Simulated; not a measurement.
**CH₆O₂Si (SMILES OC(O)[SiH3]): density, localisation and related maps**

```xyz
10

O    -0.7922    0.0974   -1.4110
C    -0.3721    0.5229   -0.1412
O     0.6040    1.5355   -0.2182
Si    0.2665   -1.0171    0.7916
H    -1.1730    0.8537   -1.8714
H    -1.1978    0.9924    0.4089
H     1.3837    1.1672   -0.6473
H    -0.7272   -2.1197    0.7757
H     0.5678   -0.6330    2.1944
H     1.5232   -1.4504    0.1215
```

Geometry: PBE0-D4/def2-TZVP.

Level of theory: RKS PBE0-D4/def2-TZVPP.

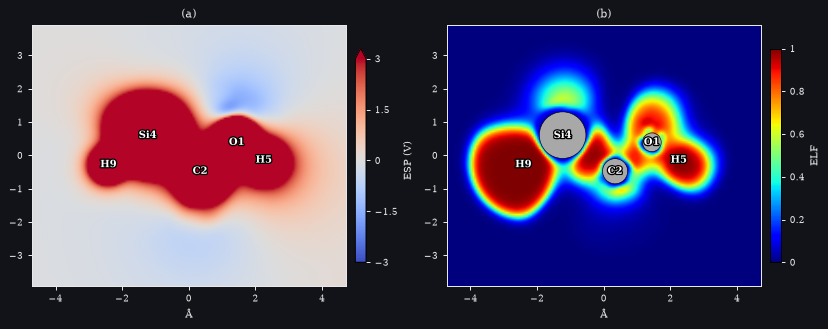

Figure 1. (a) molecular electrostatic potential; (b) ELF on the plane of atoms O1, C2 and Si4. Grey discs cover the atomic cores in the ELF map.

**What does the map show?**

The section cuts through O, C, Si and H sites.
C–O (1.40 Å): the ELF peaks at about 0.90 between the atoms; a polar covalent bond.
C–Si (1.91 Å): the ELF peaks at about 1 between the atoms: localised, covalent bonding.
O–H (0.96 Å): the ELF climbs to about 1 towards the hydrogen, as it does in any bond to H; an ordinary covalent bond to hydrogen.
Si–H (1.49 Å): the ELF climbs to about 1 towards the hydrogen.
The ELF also peaks beside O1, away from the bonds: lone-pair regions.
In this plane, outside the dense part of the molecule, the potential is most negative (−1.7 V) near O1.

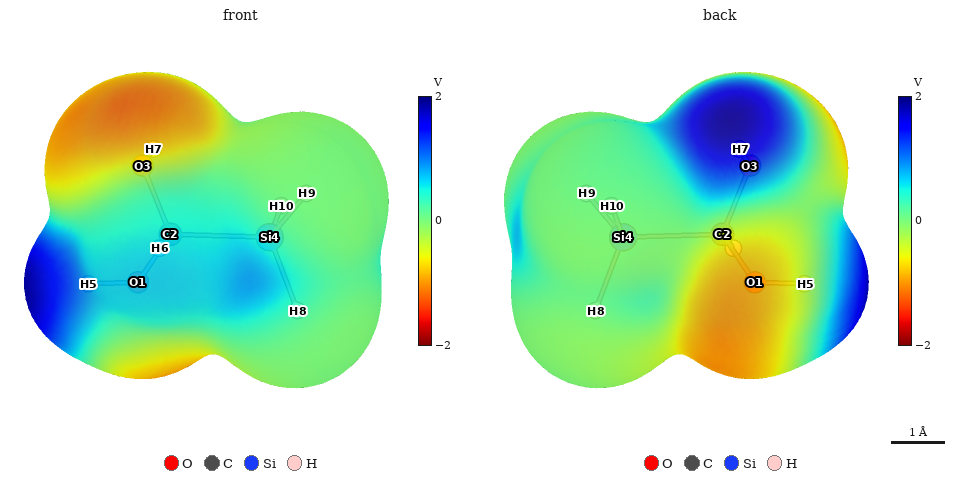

Figure 2. The molecular electrostatic potential painted on the density surface at 0.001 e/bohr³, seen from the front and from behind; the colour scale runs from red (negative) to blue (positive).

**Where is the surface potential most negative and most positive?**

The most negative region (about −1.1 V) lies over O1 and O3, the most positive (about +1.8 V) over H5 and H7.

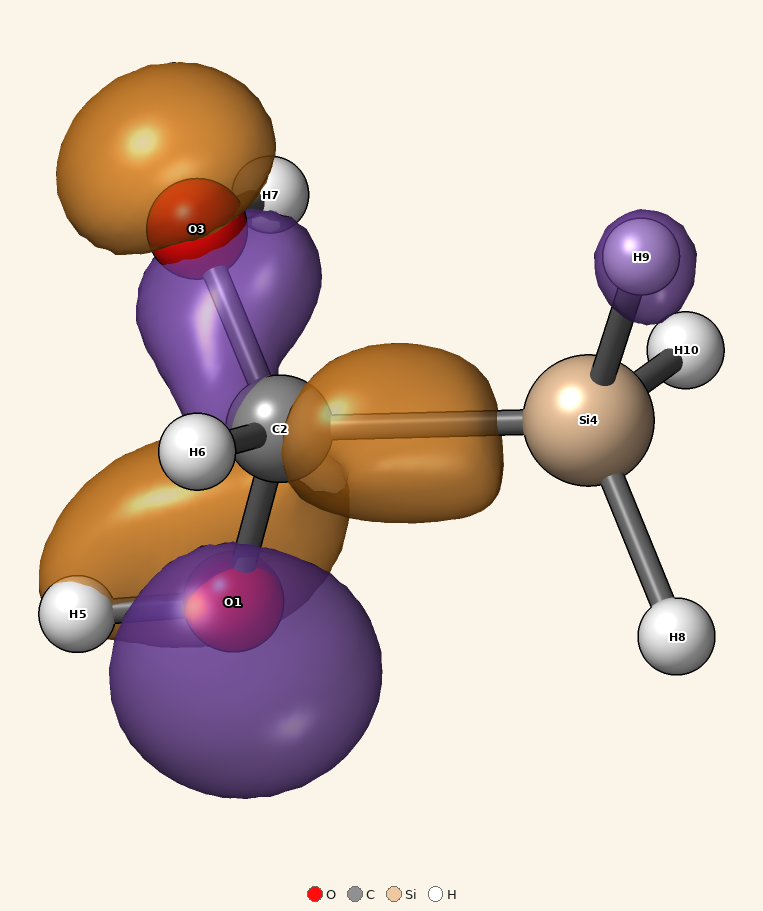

Figure 3. The HOMO−1 at ±0.15 Å⁻³ᐟ² (orange and purple are the two phases), seen at a tilt.

**Where does this orbital lie, and at what energy?**

It lies mainly on O1 (about 55 %), O3 (about 20 %), C2 (about 10 %) and Si4 (about 5 %); largely a combination of lone pairs on O1 and O3. Its energy is −8.88 eV.

Run time: the PBE0-D4/def2-TZVPP single point behind this (10 atoms in its input) needed 3.7 s on 2 threads of Arm Neoverse V1. Launch command: `dft run in.yaml --threads 2 --pin off --events-out ev --progress --plain --max-ram 4352MiB`. The host was shared, so the time is rough. The program was a development build.
